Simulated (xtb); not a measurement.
Run report: CH₃GaO₂, energy and gradient calculation

CH₃GaO₂, SMILES O=[C](O)[GaH2], computed with GFN1-xTB (xtb 6.7.1).

The geometry comes from this level: GFN2-xTB.

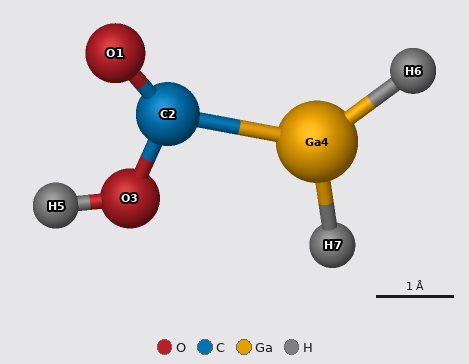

*The structure (ball-and-stick view, seen at a tilt; atoms are numbered from 1 in the order of the input). Sticks mark near contacts.*

Bond lengths as drawn: C–Ga 2.04 Å, C–O 1.20 to 1.35 Å, Ga–H 1.58 to 1.59 Å and H–O 0.98 Å.

The input (input.xyz)
```
7
CH3GaO2
O      0.454100    -0.671360     1.885200
C      0.277040    -0.369330     0.738120
O      0.906570    -0.972890    -0.293110
Ga    -0.799870     0.920870    -0.423950
H      1.523920    -1.676530    -0.017910
H     -1.878470     1.980250     0.075320
H     -0.483290     0.788990    -1.963660
```

File detailed.inp
```
$chrg 0
$spin 0
$end
```

Run on 1 thread of Intel Xeon (Sapphire Rapids), 192 GiB of memory available, shared host.

Run as:
```bash
xtb input.xyz --gfn 1 --input detailed.inp --grad > out.txt
```

What the program printed
```
* xtb version 6.7.1
   ID    Z sym.   atoms
    1    8 O      1, 3
    2    6 C      2
    3   31 Ga     4
    4    1 H      5-7

           -------------------------------------------------
          |                Calculation Setup                |
           -------------------------------------------------

          program call               : xtb input.xyz --gfn 1 --input detailed.inp --grad
          coordinate file            : input.xyz
          omp threads                :                     1

           -------------------------------------------------
          |                 G F N 1 - x T B                 |
           -------------------------------------------------

      * Hamiltonian:
        H0-scaling (s, p, d)           1.850000    2.250000    2.000000
        zeta-weighting                 0.000000
      * Dispersion:
        s8                             2.400000
        a1                             0.630000
        a2                             5.000000
        s9                             0.000000
      * Repulsion:
        kExp                           1.500000
        rExp                           1.000000
      * Coulomb:
        alpha                          2.000000
        third order                    atomic
        anisotropic                    false
      * Halogen bond correction:
        rad-scale                      1.300000
        damping                        0.440000

          ...................................................
          :                      SETUP                      :
          :.................................................:
          :  # basis functions                  28          :
          :  # atomic orbitals                  27          :
          :  # shells                           15          :
          :  # electrons                        22          :
          :  # halogen bonds                     0          :
          :  max. iterations                   250          :
          :  Hamiltonian                  GFN1-xTB          :
          :  restarted?                      false          :
          :  GBSA solvation                  false          :
          :  PC potential                    false          :
          :  electronic temp.          300.0000000     K    :
          :  accuracy                    1.0000000          :
          :  -> integral cutoff          0.2500000E+02      :
          :  -> integral neglect         0.1000000E-07      :
          :  -> SCF convergence          0.1000000E-05 Eh   :
          :  -> wf. convergence          0.2000000E-04 e    :
          :  Broyden damping             0.4000000          :
          :  net charge                          0          :
          :  unpaired electrons                  0          :
          ...................................................

 iter      E             dE          RMSdq      gap      omega  full diag
   1    -14.3835386 -0.143835E+02  0.643E+00    4.32       0.0  T
   2    -14.5064489 -0.122910E+00  0.388E+00    3.67       1.0  T
   3    -14.5184400 -0.119910E-01  0.203E+00    3.92       1.0  T
   4    -14.5219872 -0.354722E-02  0.243E-01    3.80       1.0  T
   5    -14.5221764 -0.189198E-03  0.432E-02    3.83       1.0  T
   6    -14.5221888 -0.124464E-04  0.102E-02    3.83       3.7  T
   7    -14.5221892 -0.383326E-06  0.263E-03    3.83      14.4  T
   8    -14.5221892 -0.278727E-07  0.466E-04    3.83      81.0  T
   9    -14.5221892 -0.160679E-08  0.184E-04    3.83     204.9  T
  10    -14.5221892 -0.766782E-10  0.101E-05    3.83    3736.9  T

   *** convergence criteria satisfied after 10 iterations ***

         #    Occupation            Energy/Eh            Energy/eV
      -------------------------------------------------------------
         1        2.0000           -0.8275960             -22.5200
       ...           ...                  ...                  ...
         5        2.0000           -0.6173178             -16.7981
         6        2.0000           -0.6037038             -16.4276
         7        2.0000           -0.5572643             -15.1639
         8        2.0000           -0.5319929             -14.4763
         9        2.0000           -0.5264469             -14.3254
        10        2.0000           -0.4567222             -12.4280
        11        2.0000           -0.4123274             -11.2200 (HOMO)
        12                         -0.2716249              -7.3913 (LUMO)
        13                         -0.1953500              -5.3157
        14                         -0.1697459              -4.6190
        15                         -0.1379676              -3.7543
        16                         -0.1058143              -2.8794
       ...                                ...                  ...
        27                          0.8685624              23.6348
      -------------------------------------------------------------
                  HL-Gap            0.1407025 Eh            3.8287 eV
             Fermi-level           -0.3419762 Eh           -9.3056 eV

 SCC (total)                   0 d,  0 h,  0 min,  0.005 sec
 SCC setup                      ...        0 min,  0.000 sec (  1.570%)
 Dispersion                     ...        0 min,  0.000 sec (  0.974%)
 classical contributions        ...        0 min,  0.000 sec (  0.265%)
 integral evaluation            ...        0 min,  0.001 sec ( 25.099%)
 iterations                     ...        0 min,  0.002 sec ( 29.191%)
 molecular gradient             ...        0 min,  0.002 sec ( 40.558%)
 printout                       ...        0 min,  0.000 sec (  2.111%)

         :::::::::::::::::::::::::::::::::::::::::::::::::::::
         ::                     SUMMARY                     ::
         :::::::::::::::::::::::::::::::::::::::::::::::::::::
         :: total energy             -14.436899806380 Eh    ::
         :: gradient norm              0.050251475385 Eh/a0 ::
         :: HOMO-LUMO gap              3.828709868429 eV    ::
         ::.................................................::
         :: SCC energy               -14.522189229466 Eh    ::
         :: -> electrostatic           0.082115745603 Eh    ::
         :: repulsion energy           0.086844056100 Eh    ::
         :: dispersion energy         -0.001554633014 Eh    ::
         :: halogen bond corr.         0.000000000000 Eh    ::
         :: add. restraining           0.000000000000 Eh    ::
         :: total charge              -0.000000000000 e     ::
         :::::::::::::::::::::::::::::::::::::::::::::::::::::

           -------------------------------------------------
          |                Property Printout                |
           -------------------------------------------------

    * Orbital Energies and Occupations

         #    Occupation            Energy/Eh            Energy/eV
      -------------------------------------------------------------
         1        2.0000           -0.8275960             -22.5200
         2        2.0000           -0.7889874             -21.4694
         3        2.0000           -0.6936155             -18.8742
         4        2.0000           -0.6324574             -17.2100
         5        2.0000           -0.6173178             -16.7981
         6        2.0000           -0.6037038             -16.4276
         7        2.0000           -0.5572643             -15.1639
         8        2.0000           -0.5319929             -14.4763
         9        2.0000           -0.5264469             -14.3254
        10        2.0000           -0.4567222             -12.4280
        11        2.0000           -0.4123274             -11.2200 (HOMO)
        12                         -0.2716249              -7.3913 (LUMO)
        13                         -0.1953500              -5.3157
        14                         -0.1697459              -4.6190
        15                         -0.1379676              -3.7543
        16                         -0.1058143              -2.8794
        17                         -0.0935843              -2.5466
        18                         -0.0637295              -1.7342
        19                         -0.0623477              -1.6966
        20                         -0.0542860              -1.4772
        21                         -0.0044301              -0.1205
        22                          0.1046177               2.8468
       ...                                ...                  ...
        27                          0.8685624              23.6348
      -------------------------------------------------------------
                  HL-Gap            0.1407025 Eh            3.8287 eV
             Fermi-level           -0.3419762 Eh           -9.3056 eV

  Mulliken/CM5 charges         n(s)   n(p)   n(d)
     1O    -0.50542 -0.54925   1.717  4.789  0.000
     2C     0.48004  0.54280   1.051  2.469  0.000
     3O    -0.49369 -0.68744   1.696  4.797  0.000
     4Ga    0.39035  0.28685   1.320  1.119  0.170
     5H     0.36868  0.54014   0.631  0.000  0.000
     6H    -0.12667 -0.07510   1.127  0.000  0.000
     7H    -0.11329 -0.05800   1.113  0.000  0.000

Wiberg/Mayer (AO) data.
largest (>0.10) Wiberg bond orders for each atom

 ---------------------------------------------------------------------------
     #   Z sym  total        # sym  WBO       # sym  WBO       # sym  WBO
 ---------------------------------------------------------------------------
     1   8 O    2.051 --     2 C    1.734     4 Ga   0.141     3 O    0.130
     2   6 C    3.645 --     1 O    1.734     3 O    1.055     4 Ga   0.745
     3   8 O    2.183 --     2 C    1.055     5 H    0.837     4 Ga   0.148
                             1 O    0.130
     4  31 Ga   2.771 --     7 H    0.874     6 H    0.849     2 C    0.745
                             3 O    0.148     1 O    0.141
     5   1 H    0.879 --     3 O    0.837
     6   1 H    0.989 --     4 Ga   0.849
     7   1 H    0.992 --     4 Ga   0.874
 ---------------------------------------------------------------------------

Topologies differ in total number of bonds
Writing topology from bond orders to xtbtopo.mol

 dipole moment from electron density (au)
     X       Y       Z
   0.2814  -0.2374  -0.7411  total (Debye):    2.103

           -------------------------------------------------
          | TOTAL ENERGY              -14.436899806380 Eh   |
          | GRADIENT NORM               0.050251475385 Eh/α |
          | HOMO-LUMO GAP               3.828709868429 eV   |
           -------------------------------------------------

------------------------------------------------------------------------
------------------------------------------------------------------------
 total:
 *  cpu-time:     0 d,  0 h,  0 min,  0.012 sec
 * ratio c/w:     1.000 speedup
 SCF:
 *  cpu-time:     0 d,  0 h,  0 min,  0.006 sec
 * ratio c/w:     1.000 speedup
```

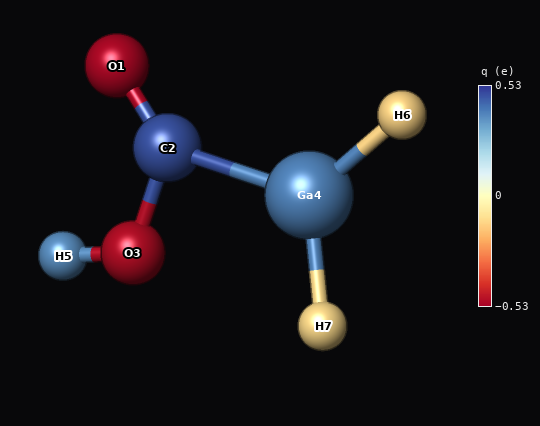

*Mulliken charges, as the colour of each atom (ball-and-stick view, seen at a tilt; atoms are numbered from 1 in the order of the input).*

By element: O −0.51 to −0.49, C +0.48, Ga +0.39 and H −0.13 to +0.37 e.

Summary

| quantity | value |
| --- | --- |
| outcome | converged |
| electrons treated | 22 |
| total energy | −14.436900 hartree |
| dispersion energy | −0.001555 hartree |
| basis functions | 28 |
| largest force | 1.839 eV/Å |
| HOMO | −11.22 eV |
| LUMO | −7.39 eV |
| dipole moment | 2.10 D |
| peak memory | 0.069 GiB |
